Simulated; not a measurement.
**ZnGa3: candidate structures**

Aim: relax 2 candidate structures of ZnGa3 by the same steps and rank them by energy.

Method: DFT PBE, scalar-relativistic, plane waves, PAW.

1 further run of the same task is left out (it didn't finish).

## 1. The starting structure

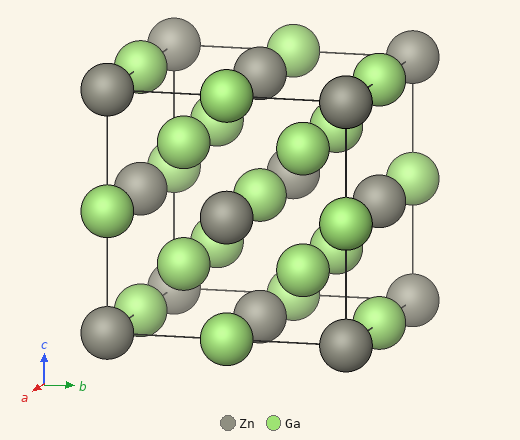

Start, viewed slightly off an axis; zinc grey, gallium green. Atoms on the faces are drawn again on the opposite ones. The cell drawn here is the conventional one.

Structure file:

```cif
data_structure
_symmetry_space_group_name_H-M 'P 1'
_symmetry_Int_Tables_number 1
_cell_length_a 4.6735
_cell_length_b 4.6735
_cell_length_c 4.6735
_cell_angle_alpha 60.000
_cell_angle_beta 60.000
_cell_angle_gamma 60.000
_cell_volume 72.18
loop_
_atom_site_label
_atom_site_type_symbol
_atom_site_fract_x
_atom_site_fract_y
_atom_site_fract_z
_atom_site_occupancy
Zn1 Zn 0.00000 0.00000 0.00000 1
Ga1 Ga 0.50000 0.50000 0.50000 1
Ga2 Ga 0.25000 0.25000 0.25000 1
Ga3 Ga 0.75000 0.75000 0.75000 1
```

This is candidate A: BiF3 (D0_3) type (Fm-3m, No. 225).

## 2. Quick check of gap, pressure and forces (candidate A)

input.yaml

```yaml
crystal:
  lattice:
    - [0.0, 3.3046642355, 3.3046642355]
    - [3.3046642355, 0.0, 3.3046642355]
    - [3.3046642355, 3.3046642355, 0.0]
  atoms:
    - { symbol: Zn, position: [0.0, 0.0, 0.0] }
    - { symbol: Ga, position: [0.5, 0.5, 0.5] }
    - { symbol: Ga, position: [0.25, 0.25, 0.25] }
    - { symbol: Ga, position: [0.75, 0.75, 0.75] }
basis:
  ecutwfc: 420
kpoints:
  mp_grid: { grid: [6, 6, 6] }
hamiltonian:
  xc: pbe
scf:
  occupations: { method: gaussian, width: 0.1 }
  lower_state_search: "off"
output:
  forces: true
  stress: true
  eigenvalues: true
```

Launch:

```sh
$ dft run input.yaml --threads 1 --pin off --max-ram 2560MiB --backend cpu --events-out ev --progress --plain --runs-dir out
```

What it wrote, shortened:

```text
[...]
SCF converged after 7 iterations
Free energy (F): -14667.690110 eV
[...]
E sigma→0 (E₀):  -14667.680678 eV
Entropy (-TS):   -0.018864 eV (-4.716 meV/atom)
Fermi energy:    9.802006 eV
[...]
--- Forces (eV/Å), atoms counted from 1 ---
  atom   1  Zn    -0.00000000    -0.00000000    -0.00000000
  atom   2  Ga     0.00000000     0.00000000     0.00000000
  atom   3  Ga     0.00000000    -0.00000000     0.00000000
  atom   4  Ga    -0.00000000     0.00000000     0.00000000
[...]
--- Stress (GPa, compression-positive) ---
        0.810789      -0.000000       0.000000
        0.000000       0.810789      -0.000000
       -0.000000      -0.000000       0.810789
  P = ⅓ Tr σ = 0.8108 GPa (8.108 kbar)
--- Band table (eV; the first three rows and the last of 16) ---
[...]
```

Run time: 4.5 s. Hardware: 1 thread of Intel Xeon Platinum 8259CL at 2.50GHz (Skylake/Cascade Lake), shared host; peak memory 0.4 GiB.

Read-out: pressure 0.8 GPa, largest force 0.00 eV/Å, gap on this mesh none (metal). By this gap the next run takes a mesh of 12×12×12.

## 3. Relaxing cell and atoms (candidate A)

input.yaml, as its differences from that of step 2:

```diff
@@ -13,3 +13,3 @@
 kpoints:
-  mp_grid: { grid: [6, 6, 6] }
+  mp_grid: { grid: [12, 12, 12] }
 hamiltonian:
@@ -18,3 +18,2 @@
   occupations: { method: gaussian, width: 0.1 }
-  lower_state_search: "off"
 output:
@@ -23 +22,6 @@
   eigenvalues: true
+relax:
+  adjacent_minimum: "off"
+  f_tol: 0.01
+  max_steps: 80
+  cell: { stress_tol: 0.05 }
```

Launch:

```sh
$ dft run input.yaml --threads 1 --pin off --max-ram 2560MiB --backend cpu --events-out ev --progress --plain --runs-dir out
```

What it wrote:

```text
Warning: RAYON_NUM_THREADS=1 ignored (pool sized by the plan → 1); use --threads N
Engine: dft, x86_64-unknown-linux-gnu
Pseudopotentials: kind: paw
Pseudopotential: Zn, paw, valence charge 12, recommended cutoff 420 eV (normal), Zn.paw
Pseudopotential: Ga, paw, valence charge 13, recommended cutoff 420 eV (normal), Ga.paw
Functional definition: PBE
  parameter kappa = 0.804
  parameter beta = 0.06672455060314922
  exchange = pbe_x(kappa = kappa, mu = beta*pi^2/3)
  correlation = pbe_c(beta = beta)
Crystal: 4 atoms, lattice volume = 72.179 Å³
Basis set: ecut = 420 eV, 1411 PW (Γ), exchange–correlation on 64×64×64 points (8 copies of the dense FFT grid, shifted against one another)
Bands: 31, of which v1, the nominal top of the filled ones, is band 26 counted from 1 (25 counted from 0)
Symmetry: 48 space group operations
Space group: Fm-3m (ITA 225), of the structure as read, at distance tolerance 4.2e-5 Å
k-points: 72 of 1728
Non-local potential: Zn, projectors of the file, l = 0: 2, l = 1: 2, l = 2: 3, l = 3: 1
Non-local potential: Ga, projectors of the file, l = 0: 2, l = 1: 2, l = 2: 3, l = 3: 1
PAW form: soft (Blöchl's): semilocal exchange-correlation on the pseudo side does not see the compensation charge
PAW one-centre angular grid: Zn, 590 points (default); XC on 64 Gauss nodes
PAW one-centre angular grid: Ga, 590 points (default); XC on 64 Gauss nodes
Initial density: superposition of atomic densities (neutral atoms: chi_scale 0, normalization atom), corrected by the library's trained network
Initial wavefunctions: pseudopotential atomic-orbital guess
Functional: x = pbe(κ = 0.804, μ = 0.2195149727645171), c = pbe(β = 0.06672455060314922)
SCF iter   1: F=—  HF=-14667.810414 eV  |F-HF|=—  |Δ(HF+E_count)|=         —  Δρ=1.98e-3  dr2=1.88e-3  ethr=1.77e-3  ⟨swp⟩=5.6  Hψ=8919  notcnv=0
preconditioner: auto → Kerker (q_TF=auto, 2.575 Å⁻¹)  [metal: Δε(μ)=0.045 eV  Ē_g=14.356 eV  σ=0.100 eV  W_gap=0.25  n_scr=14 (ndim 8)  ℏωp=31.2 eV  f_vac=0.000  D(μ)=1.32/eV (n_scr^D=8)]
SCF iter   2: F=—  HF=-14667.809119 eV  |F-HF|=—  |Δ(HF+E_count)|=   1.29e-3  Δρ=8.07e-4  dr2=6.40e-4  ethr=3.68e-6  ⟨swp⟩=2.0  Hψ=3909  notcnv=0
SCF iter   3: F=—  HF=-14667.808973 eV  |F-HF|=—  |Δ(HF+E_count)|=   1.47e-4  Δρ=6.01e-4  dr2=2.65e-4  ethr=1.25e-6  ⟨swp⟩=2.0  Hψ=3312  notcnv=0
SCF iter   4: F=—  HF=-14667.808915 eV  |F-HF|=—  |Δ(HF+E_count)|=   5.74e-5  Δρ=1.56e-4  dr2=2.14e-5  ethr=5.21e-7  ⟨swp⟩=2.0  Hψ=2641  notcnv=0
SCF iter   5: F=—  HF=-14667.808897 eV  |F-HF|=—  |Δ(HF+E_count)|=   1.84e-5  Δρ=5.80e-5  dr2=1.45e-6  ethr=4.20e-8  ⟨swp⟩=2.0  Hψ=4001  notcnv=0
SCF iter   6: F=—  HF=-14667.808896 eV  |F-HF|=—  |Δ(HF+E_count)|=   5.79e-7  Δρ=2.41e-5  dr2=1.76e-7  ethr=2.85e-9  ⟨swp⟩=2.0  Hψ=4003  notcnv=0
SCF iter   7: F=-14667.808896 eV  HF=-14667.808896 eV  |F-HF|=9.16e-8  |Δ(HF+E_count)|=   1.24e-7  Δρ=7.69e-6  dr2=3.37e-8  ethr=1.96e-10  ⟨swp⟩=7.6  Hψ=10647  notcnv=0
SCF 1 converged in 7 iterations: F = -14667.808896 eV  dr2 = 3.37e-8
relax step   1: F+E_penalty+E_count = -14667.80889604 eV  Δ(F+E_penalty+E_count) = +0.000e0 eV  max|allowed force component| = 1.272e-17 eV/Å  Δτ_max = 0.0000 Å  P = +1.174 GPa  Ω = 72.179 Å³  (7 SCF iters, dr2 threshold 1.00e-7 eV, accepted)
Crystal: 4 atoms, lattice volume = 74.164 Å³
Basis set: ecut = 420 eV, 1459 PW (Γ), exchange–correlation on 64×64×64 points (8 copies of the dense FFT grid, shifted against one another)
Initial density: handed on by an earlier stage of this run
Initial wavefunctions: those handed on with the density
iter 1 solved again at ethr=1.58e-6 eV; its pass at ethr=3.10e-3 eV (dr2=8.05e-4 eV) is discarded
SCF iter   1: F=—  HF=-14667.813850 eV  |F-HF|=—  |Δ(HF+E_count)|=         —  Δρ=1.14e-3  dr2=8.76e-4  ethr=1.58e-6  ⟨swp⟩=2.1  Hψ=12225  notcnv=0
preconditioner: auto → Kerker (q_TF=auto, 2.563 Å⁻¹)  [metal: Δε(μ)=0.061 eV  Ē_g=14.278 eV  σ=0.100 eV  W_gap=0.33  n_scr=14 (ndim 8)  ℏωp=30.8 eV  f_vac=0.000  D(μ)=1.35/eV (n_scr^D=8)]
SCF iter   2: F=—  HF=-14667.813630 eV  |F-HF|=—  |Δ(HF+E_count)|=   2.20e-4  Δρ=4.44e-4  dr2=1.54e-4  ethr=1.58e-6  ⟨swp⟩=2.9  Hψ=4364  notcnv=0
SCF iter   3: F=—  HF=-14667.813564 eV  |F-HF|=—  |Δ(HF+E_count)|=   6.56e-5  Δρ=3.50e-4  dr2=1.07e-4  ethr=3.02e-7  ⟨swp⟩=2.0  Hψ=2661  notcnv=0
SCF iter   4: F=—  HF=-14667.813530 eV  |F-HF|=—  |Δ(HF+E_count)|=   3.38e-5  Δρ=1.17e-4  dr2=4.70e-6  ethr=2.10e-7  ⟨swp⟩=2.1  Hψ=3098  notcnv=0
SCF iter   5: F=—  HF=-14667.813533 eV  |F-HF|=—  |Δ(HF+E_count)|=   2.40e-6  Δρ=6.43e-5  dr2=1.26e-6  ethr=9.21e-9  ⟨swp⟩=2.0  Hψ=3953  notcnv=0
SCF iter   6: F=-14667.813532 eV  HF=-14667.813532 eV  |F-HF|=4.10e-8  |Δ(HF+E_count)|=   6.55e-7  Δρ=9.26e-6  dr2=3.77e-8  ethr=7.84e-10  ⟨swp⟩=5.5  Hψ=10009  notcnv=0
SCF 2 converged in 6 iterations: F = -14667.813532 eV  dr2 = 3.77e-8
relax step   2: F+E_penalty+E_count = -14667.81353218 eV  Δ(F+E_penalty+E_count) = -4.636e-3 eV  max|allowed force component| = 6.939e-18 eV/Å  Δτ_max = 0.0000 Å  P = -0.272 GPa  Ω = 74.164 Å³  energy of the carried Pulay correction = -7.130e-4 eV  (6 SCF iters, dr2 threshold 4.00e-7 eV, accepted)
Crystal: 4 atoms, lattice volume = 73.782 Å³
iter 1 solved again at ethr=1.06e-7 eV; its pass at ethr=3.10e-3 eV (dr2=5.40e-5 eV) is discarded
SCF iter   1: F=—  HF=-14667.814020 eV  |F-HF|=—  |Δ(HF+E_count)|=         —  Δρ=2.08e-4  dr2=2.91e-5  ethr=1.06e-7  ⟨swp⟩=2.0  Hψ=10582  notcnv=0
preconditioner: auto → Kerker (q_TF=auto, 2.565 Å⁻¹)  [metal: Δε(μ)=0.058 eV  Ē_g=14.273 eV  σ=0.100 eV  W_gap=0.32  n_scr=14 (ndim 8)  ℏωp=30.9 eV  f_vac=0.000  D(μ)=1.34/eV (n_scr^D=8)]
SCF iter   2: F=—  HF=-14667.814010 eV  |F-HF|=—  |Δ(HF+E_count)|=   1.02e-5  Δρ=8.02e-5  dr2=4.88e-6  ethr=5.70e-8  ⟨swp⟩=2.5  Hψ=3605  notcnv=0
SCF iter   3: F=—  HF=-14667.814008 eV  |F-HF|=—  |Δ(HF+E_count)|=   1.98e-6  Δρ=6.13e-5  dr2=3.27e-6  ethr=9.56e-9  ⟨swp⟩=2.0  Hψ=2662  notcnv=0
SCF iter   4: F=-14667.814007 eV  HF=-14667.814007 eV  |F-HF|=2.25e-8  |Δ(HF+E_count)|=   9.70e-7  Δρ=2.19e-5  dr2=1.60e-7  ethr=3.63e-10  ⟨swp⟩=3.2  Hψ=9347  notcnv=0
SCF 3 converged in 4 iterations: F = -14667.814007 eV  dr2 = 1.60e-7
relax step   3: F+E_penalty+E_count = -14667.81400720 eV  Δ(F+E_penalty+E_count) = -4.750e-4 eV  max|allowed force component| = 5.667e-17 eV/Å  Δτ_max = 0.0000 Å  P = -0.012 GPa  Ω = 73.782 Å³  energy of the carried Pulay correction = -5.774e-4 eV  (4 SCF iters, dr2 threshold 1.85e-7 eV, accepted)
Initial wavefunctions: pseudopotential atomic-orbital guess (no wavefunctions were taken with the density)
iter 1 solved again at ethr=1.83e-7 eV; its pass at ethr=3.10e-3 eV (dr2=9.32e-5 eV) is discarded
SCF iter   1: F=—  HF=-14667.812725 eV  |F-HF|=—  |Δ(HF+E_count)|=         —  Δρ=7.29e-4  dr2=8.55e-6  ethr=1.83e-7  ⟨swp⟩=2.3  Hψ=13592  notcnv=0
preconditioner: auto → Kerker (q_TF=auto, 2.565 Å⁻¹)  [metal: Δε(μ)=0.058 eV  Ē_g=14.277 eV  σ=0.100 eV  W_gap=0.32  n_scr=14 (ndim 8)  ℏωp=30.9 eV  f_vac=0.000  D(μ)=1.34/eV (n_scr^D=8)]
SCF iter   2: F=—  HF=-14667.814108 eV  |F-HF|=—  |Δ(HF+E_count)|=   1.38e-3  Δρ=3.72e-4  dr2=2.79e-6  ethr=1.68e-8  ⟨swp⟩=2.0  Hψ=4077  notcnv=0
SCF iter   3: F=—  HF=-14667.814572 eV  |F-HF|=—  |Δ(HF+E_count)|=   4.64e-4  Δρ=3.63e-5  dr2=1.44e-7  ethr=5.48e-9  ⟨swp⟩=2.6  Hψ=4297  notcnv=0
SCF iter   4: F=—  HF=-14667.814574 eV  |F-HF|=—  |Δ(HF+E_count)|=   2.86e-6  Δρ=8.67e-6  dr2=1.40e-8  ethr=2.81e-10  ⟨swp⟩=2.0  Hψ=4078  notcnv=0
SCF iter   5: F=—  HF=-14667.814574 eV  |F-HF|=—  |Δ(HF+E_count)|=   1.31e-7  Δρ=3.23e-6  dr2=1.75e-9  ethr=2.74e-11  ⟨swp⟩=3.0  Hψ=4341  notcnv=0
SCF iter   6: F=—  HF=-14667.814575 eV  |F-HF|=—  |Δ(HF+E_count)|=   1.30e-8  Δρ=1.48e-6  dr2=3.34e-10  ethr=3.44e-12  ⟨swp⟩=2.0  Hψ=4031  notcnv=0
SCF iter   7: F=-14667.814575 eV  HF=-14667.814575 eV  |F-HF|=5.09e-11  |Δ(HF+E_count)|=   4.93e-9  Δρ=2.64e-7  dr2=3.93e-11  ethr=1.00e-12  ⟨swp⟩=3.2  Hψ=9425  notcnv=0
SCF 4 converged in 7 iterations: F = -14667.814575 eV  dr2 = 3.93e-11
relax step   4: F+E_penalty+E_count = -14667.81457451 eV  Δ(F+E_penalty+E_count) = -5.673e-4 eV  max|allowed force component| = 1.265e-17 eV/Å  Δτ_max = 0.0000 Å  P = -0.014 GPa  Ω = 73.782 Å³  stress off target by 1.44e-2 GPa  SCF on the basis re-selected at this cell (its energy is not comparable with the rows above)  (7 SCF iters)
basis re-selected at this cell: Δ(F+E_penalty+E_count) = -5.673e-4 eV, ΔP = -0.003 GPa vs the last step (what re-selecting the basis moved, of the pressure what is left beyond the Pulay correction that the steps carried, after the strain that the cell walked since its last selection, with what the two solves' SCF thresholds leave and, on support functions, any second-order correction that the steps lacked; it is no measure of the basis error at this ecutwfc). This SCF's stress stands 1.44e-2 GPa from its target on what of the cell is left free (relax.cell.stress_tol is 5.00e-2 GPa) and its largest allowed force component is 1.26e-17 eV/Å (relax.f_tol is 1.00e-2 eV/Å): within both
SCF converged after 7 iterations
Free energy (F): -14667.814575 eV
Harris-Foulkes:  -14667.814575 eV  (|F-HF|=5.09e-11)
Internal energy: -14667.807878 eV  (E = F + TS)
E sigma→0 (E₀):  -14667.811226 eV
Entropy (-TS):   -0.006696 eV (-1.674 meV/atom)
Fermi energy:    9.619769 eV
--- Per-component energies (eV) ---
  E_band       = -72.192550
  E_kinetic    = 473.917937
  E_local      = -6954.491074  (includes V_loc(G=0)·N_el)
  E_nonlocal   = 1877.812772
  E_hartree    = 3182.834176
  E_xc         = -345.282853
  E_vxc        = -226.085517  (∫ρ·V_xc dr)
  E_paw        = -7781.553462  (= ΣΔE_a)
  E_vpaw       = -1609.014663  (= ΣTr[D̂ρ^β])
  E_aug_tail   = -0.000750  (compensation charges beyond the density's cutoff)
  E_ewald      = -5121.044623
  E_smearing   = -0.006696  (= −TS)
  E_closure    = 0.000000  (closes the sum)
  Σ components = -14667.814575   (vs F -14667.814575, Δ=0.00e0)
--- Forces (eV/Å), atoms counted from 1 ---
  atom   1  Zn    -0.00000000    -0.00000000     0.00000000
  atom   2  Ga     0.00000000    -0.00000000    -0.00000000
  atom   3  Ga    -0.00000000    -0.00000000     0.00000000
  atom   4  Ga    -0.00000000     0.00000000    -0.00000000
  max |Σ_I F_I| component: 1.85e-17 eV/Å
--- Stress (GPa, compression-positive) ---
       -0.014393      -0.000000      -0.000000
       -0.000000      -0.014393       0.000000
       -0.000000       0.000000      -0.014393
  P = ⅓ Tr σ = -0.0144 GPa (-0.144 kbar)
--- Band table (eV; the first three rows and the last of 72) ---
  k-point 0: bands = ["-5.3279", "-5.3279", "-5.2835", "-5.2835", "-5.2835", "-5.2322", "-5.2322", "-5.2322", "-5.1010", "-5.1010", "-5.0869", "-5.0869", "-5.0692", "-5.0692", "-5.0692", "-1.1026", "2.4123", "2.4123", "2.4123", "2.5203", "2.5203", "7.4854", "8.6230", "9.9999", "9.9999", "9.9999", "10.1252", "10.1252", "10.1252", "11.9670", "11.9670"]
  k-point 1: bands = ["-5.3243", "-5.3243", "-5.2911", "-5.2877", "-5.2877", "-5.2277", "-5.2277", "-5.2202", "-5.1019", "-5.1019", "-5.0919", "-5.0919", "-5.0742", "-5.0663", "-5.0663", "-1.0312", "2.4031", "2.4151", "2.4151", "2.5185", "2.5185", "7.1918", "8.1306", "9.5421", "9.5421", "9.5912", "10.6670", "10.6670", "11.1417", "11.6497", "11.7878"]
  k-point 2: bands = ["-5.3141", "-5.3141", "-5.3024", "-5.2967", "-5.2967", "-5.2176", "-5.2176", "-5.1967", "-5.1074", "-5.1074", "-5.1001", "-5.1001", "-5.0883", "-5.0616", "-5.0616", "-0.8169", "2.3761", "2.4220", "2.4220", "2.5142", "2.5142", "6.1858", "7.6372", "9.1573", "9.1573", "9.8435", "10.5964", "10.8961", "10.8961", "11.8297", "11.8297"]
  k-point 71: bands = ["-5.3230", "-5.3161", "-5.3161", "-5.2752", "-5.2455", "-5.2025", "-5.2025", "-5.1595", "-5.1589", "-5.1308", "-5.1308", "-5.1278", "-5.0754", "-5.0754", "-5.0290", "2.1556", "2.2016", "2.2016", "2.4909", "2.4994", "3.3453", "3.3453", "3.3508", "4.2336", "10.1944", "10.1944", "10.5548", "10.8085", "15.7701", "16.0650", "16.5202"]
--- Relaxed structure (3 steps of the walk, 3 accepted, 1 SCFs on fresh bases) ---
  F+E_penalty+E_count = -14667.81457451 eV   max|allowed force component| = 1.265e-17 eV/Å   (the final SCF, on the basis selected at the relaxed cell)
  cell:  # Å, volume = 73.7822 Å³
    - [-3.821529024671693e-35, 3.3289493811782185, 3.3289493811782185]
    - [3.3289493811782185, -1.9107645123358467e-35, 3.3289493811782185]
    - [3.3289493811782185, 3.3289493811782185, -1.2738430082238987e-35]
  atoms:
    - { symbol: Zn, position: [-1.2105442761004543e-34, 2.000879247771743e-34, 1.6848211434019954e-34] }
    - { symbol: Ga, position: [0.5, 0.5, 0.5] }
    - { symbol: Ga, position: [0.25, 0.25, 0.25] }
    - { symbol: Ga, position: [0.7499999999999999, 0.7499999999999999, 0.7499999999999999] }
```

Run time: 49 s. Hardware: 1 thread of Intel Xeon Platinum 8259CL at 2.50GHz (Skylake/Cascade Lake), shared host; peak memory 0.51 GiB.

Step by step:

```csv
step,E - E(step 1) (eV/cell),largest force component (eV/Å),pressure (GPa),volume (Å³)
1,0.0000,0.0000,1.17,72.18
2,-0.0046,0.0000,-0.27,74.16
3,-0.0051,0.0000,-0.01,73.78
4,-0.0057,0.0000,-0.01,73.78
```

Step 1 is the start. Step 4 repeats the geometry before it on a plane-wave basis chosen anew for that cell, so its energy need not be comparable with the rows above.

Lengths and angles in the start's conventional setting:

|  | before | after | change |
| --- | --- | --- | --- |
| a (Å) | 6.609 | 6.658 | +0.7 % |
| b (Å) | 6.609 | 6.658 | +0.7 % |
| c (Å) | 6.609 | 6.658 | +0.7 % |
| volume (Å³/atom) | 18.04 | 18.45 | +2.2 % |
| shortest distance (Å) | 2.862 | 2.883 | +0.7 % |
| space group (0.01 Å) | Fm-3m | Fm-3m | same |

Forces and stress were held to the start's 48 operations: a distortion of lower symmetry was not tested.

## 4. Changed: mp_grid.grid [18, 18, 18]

input.yaml

```yaml
crystal:
  lattice:
    - [0.0, 3.3289493812, 3.3289493812]
    - [3.3289493812, 0.0, 3.3289493812]
    - [3.3289493812, 3.3289493812, 0.0]
  atoms:
    - { symbol: Zn, position: [0.0, 0.0, 0.0] }
    - { symbol: Ga, position: [0.5, 0.5, 0.5] }
    - { symbol: Ga, position: [0.25, 0.25, 0.25] }
    - { symbol: Ga, position: [0.75, 0.75, 0.75] }
basis:
  ecutwfc: 420
kpoints:
  mp_grid: { grid: [18, 18, 18] }
hamiltonian:
  xc: pbe
scf:
  occupations: { method: gaussian, width: 0.1 }
output:
  forces: true
  eigenvalues: true
  stress: true
```

Launch:

```sh
$ dft run input.yaml --threads 1 --pin off --max-ram 2560MiB --backend cpu --events-out ev --progress --plain --runs-dir out
```

What it wrote, shortened:

```text
Warning: RAYON_NUM_THREADS=1 ignored (pool sized by the plan → 1); use --threads N
[...]
Pseudopotentials: kind: paw
Pseudopotential: Zn, paw, valence charge 12, recommended cutoff 420 eV (normal), Zn.paw
Pseudopotential: Ga, paw, valence charge 13, recommended cutoff 420 eV (normal), Ga.paw
Functional definition: PBE
[...]
Crystal: 4 atoms, lattice volume = 73.782 Å³
[...]
--- Forces (eV/Å), atoms counted from 1 ---
  atom   1  Zn    -0.00000000    -0.00000000    -0.00000000
  atom   2  Ga     0.00000000    -0.00000000    -0.00000000
  atom   3  Ga    -0.00000000     0.00000000     0.00000000
  atom   4  Ga    -0.00000000     0.00000000     0.00000000
[...]
--- Stress (GPa, compression-positive) ---
       -0.048416      -0.000000      -0.000000
        0.000000      -0.048416       0.000000
       -0.000000       0.000000      -0.048416
  P = ⅓ Tr σ = -0.0484 GPa (-0.484 kbar)
--- Band table (eV; the first three rows and the last of 195) ---
[...]
```

Wall time 29 s (1 thread of Intel Xeon Platinum 8259CL at 2.50GHz (Skylake/Cascade Lake), shared host); peak memory 0.65 GiB.

```tsv
run	ending	energy change	pressure (GPa)	gap (eV)	force (eV/Å)	cycles	time
step 3	converged	0	0.0	0.00	0.00	-	49 s
variant	converged	+1.9 meV/atom	0.0	0.00	0.00	7	29 s
```

Changing the k-point mesh moves the energy by +1.9 meV/atom. Sampling errors of the energy have no fixed sign.

## 5. Stability test: the unmoved cell on a coarse mesh (candidate A)

input.yaml

```yaml
crystal:
  lattice:
    - [0.0, 3.3289493812, 3.3289493812]
    - [3.3289493812, 3.3289493812, 0.0]
    - [-3.3289493812, 6.6578987624, -3.3289493812]
  atoms:
    - { symbol: Zn, position: [0.0, 0.0, 1.0] }
    - { symbol: Zn, position: [0.5, 0.5, 0.5] }
    - { symbol: Ga, position: [0.75, 0.75, 0.75] }
    - { symbol: Ga, position: [0.25, 0.25, 0.25] }
    - { symbol: Ga, position: [0.375, 0.375, 0.875] }
    - { symbol: Ga, position: [0.875, 0.875, 0.375] }
    - { symbol: Ga, position: [0.125, 0.125, 0.625] }
    - { symbol: Ga, position: [0.625, 0.625, 0.125] }
basis:
  ecutwfc: 420
kpoints:
  mp_grid: { grid: [6, 6, 6] }
hamiltonian:
  xc: pbe
scf:
  occupations: { method: gaussian, width: 0.1 }
output:
  forces: true
  stress: true
  eigenvalues: true
```

Launch:

```sh
$ dft run input.yaml --threads 1 --pin off --max-ram 2560MiB --backend cpu --events-out ev --progress --plain --runs-dir out
```

What it wrote, shortened:

```text
Warning: RAYON_NUM_THREADS=1 ignored (pool sized by the plan → 1); use --threads N
[...]
Pseudopotentials: kind: paw
Pseudopotential: Zn, paw, valence charge 12, recommended cutoff 420 eV (normal), Zn.paw
Pseudopotential: Ga, paw, valence charge 13, recommended cutoff 420 eV (normal), Ga.paw
Functional definition: PBE
[...]
Crystal: 8 atoms, lattice volume = 147.564 Å³
[...]
  atom   5  Ga    -0.01064177     0.01064177    -0.01064177
  atom   6  Ga    -0.01064177     0.01064177    -0.01064177
  atom   7  Ga     0.01064177    -0.01064177     0.01064177
  atom   8  Ga     0.01064177    -0.01064177     0.01064177
[...]
--- Stress (GPa, compression-positive) ---
       -0.162095       0.440586      -0.440586
        0.440586      -0.162095       0.440586
       -0.440586       0.440586      -0.162095
  P = ⅓ Tr σ = -0.1621 GPa (-1.621 kbar)
--- Band table (eV; the first three rows and the last of 32) ---
[...]
```

It took 24 s on 1 thread of Intel Xeon Platinum 8259CL at 2.50GHz (Skylake/Cascade Lake), shared host; peak memory 0.59 GiB.

The cell is 2 times the relaxed one, so that distortions of longer period can show.

[end of part 1 of 4]
